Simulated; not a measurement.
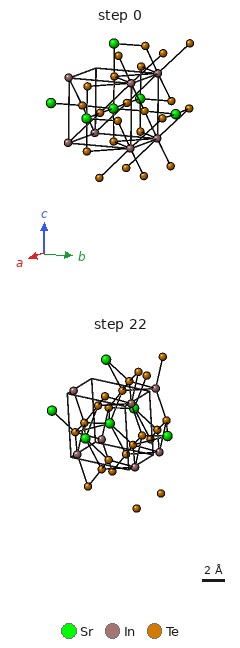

The structure of a crystal of SrInTe3 (built on the cubic perovskite type) (coarse preliminary run) before (top) and after (bottom) a relaxation, at one scale.

Style: ball-and-stick. Shown: the cell of the calculation, slightly off an axis.

Method: DFT PBE, scalar-relativistic, plane waves, PAW. Set-up: plane-wave cutoff 420 eV; k-point mesh 4 × 4 × 4; occupations gaussian; smearing width 0.1 eV; no spin polarisation; cell and atoms relaxed; force threshold 0.015 eV/Å; at most 120 steps.

> What changed between the two?

The run was cut off at its time limit before the relaxation converged, so the last structure is only a point on the way. After 22 geometry steps the energy has fallen by 3.082 eV per cell of the calculation. Largest force component: 0.5 eV/Å at the start, 0.15 eV/Å at the end. The pressure goes from 1.03 to 0.03 GPa. The largest move relative to the cell is that of a Te atom, 1.59 Å along [2 −1 −3]. By element the largest moves are Te 1.59 Å, In 0.76 Å, Sr 0.17 Å. The volume changes by −8.8 %, with a 6.108 → 6.272 Å (+2.7 %), b 6.209 → 5.952 Å (−4.1 %), c 5.984 → 5.808 Å (−2.9 %), α 90.9° → 103.5°, β 91.5° → 100.0°, γ 89.6° → 83.3°. Among the contacts that change: In–Te 4.339 → 3.016 Å, In–Te 4.378 → 3.107 Å, Te–Te 4.274 → 3.006 Å, In–Te 4.266 → 3.071 Å. New bonds form, among them: In–Te (4.33 → 3.20 Å), In–Te (4.38 → 3.11 Å). Among the angles between lasting bonds that change: Te–Sr–Te 177.8° → 123.8°, Sr–Te–Sr 177.8° → 123.8°, Te–Sr–Te 175.8° → 122.9°. The space group stays P1 (No. 1).

Timing: the PBE cell relaxation behind this (5 atoms in its input) was stopped at its time limit after 13 min of wall time on one thread of Arm Neoverse V2, with a peak memory of 0.58 GiB. Launch command: `dft run input.yaml --threads 1 --pin off --max-ram 2560MiB --backend cpu --events-out ev --progress --plain --runs-dir out`. The host was shared with other jobs. The program was a development build.
